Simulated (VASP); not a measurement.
# The band structure of GaS bilayer, by element

GaS bilayer; a = 3.583 Å in the plane. Computed with r²SCAN in VASP (a plane-wave cutoff of 350 eV and 12 × 12 × 1 k-points). The size of the dots shows how much of each state lies on each element, as shares of the weight projected on atoms.

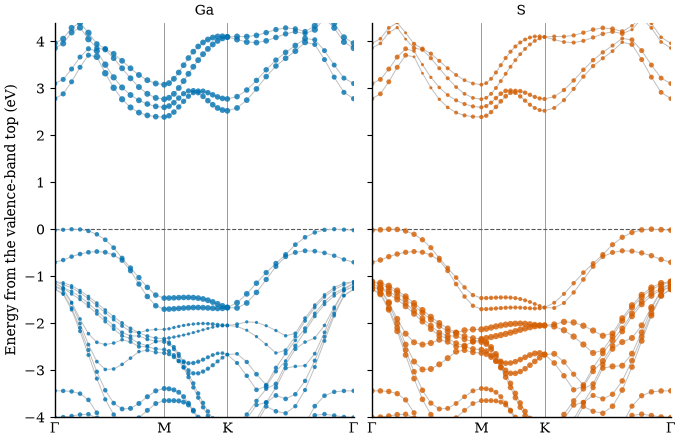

At the valence-band top, between Γ and K (about 15 % of the way from Γ), 63 % of the weight lies on S and 37 % on Ga. At the conduction-band bottom, at M, 63 % of the weight lies on Ga and 37 % on S. Along this path the valence-band top lies between Γ and K (about 15 % of the way from Γ) and the conduction-band bottom at M. The gap between them is 2.39 eV and indirect; the smallest vertical gap is 2.80 eV, at Γ. Another maximum, between Γ and M (about 15 % of the way from Γ), lies only 1 meV lower.

Run time: 1.8 min on 4 MPI ranks of Intel Xeon 6975P-C (Granite Rapids), shared host (VASP, SCF and bands, r2SCAN+rVV10, GaS, 8 atoms, k-mesh 12×12×1, cutoff 350 eV).
